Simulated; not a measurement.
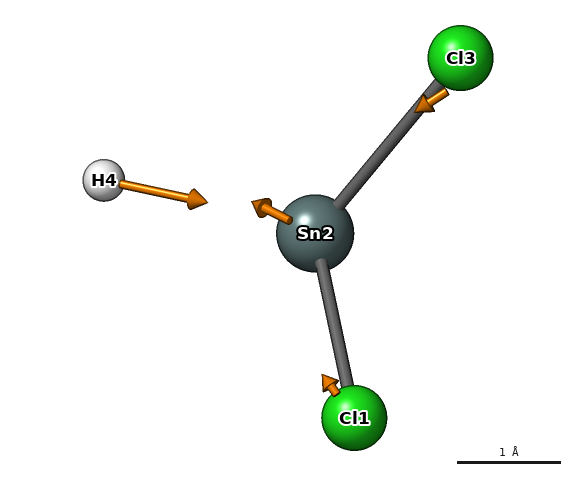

Arrows show the forces on the atoms, 0.8 Å of arrow for 1 eV/Å; forces under a tenth of the largest aren't drawn. The species is neutral and a spin doublet. Level of theory: r2SCAN-D4/def2-TZVPP.

Question: On which atom is the force largest, and how large is it?

Answer: On H4: 1.23 eV/Å.

List the force components in the frame of the picture (x right, y up, z towards the viewer), in eV/Å.

```
atom     Fx     Fy     Fz
 Cl1  −0.19   0.26  −0.07
 Sn2  −0.48   0.24  −0.40
 Cl3  −0.41  −0.27  −0.07
  H4   1.08  −0.23   0.54
```

Cost: the r2SCAN-D4/def2-TZVPP run behind this (4 atoms in its input) took 1.6 s of wall time on 8 threads (processor not recorded). The program was a development build.
